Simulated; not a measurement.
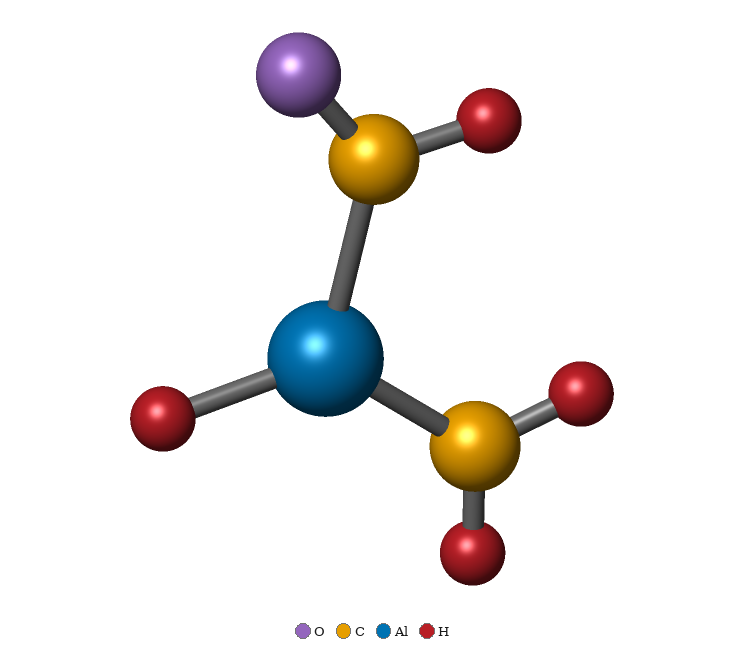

State: charge −1, singlet. Computed geometry: PBE0-D4/def2-TZVPD optimisation. No frequency run is at hand to confirm it as a minimum. Properties computed with RKS PBE0-D4/def2-TZVPPD.

Computed properties:

The species is C2H4AlO(-).
- HOMO energy (Kohn–Sham orbital): −0.43 eV
- dispersion correction: −12.3 kJ/mol

Time and hardware: the PBE0-D4/def2-TZVPPD run behind this (8 atoms in its input) took 3.2 s of wall time on 2 threads of Arm Neoverse V2. The host was shared with other jobs. The program was a development build.
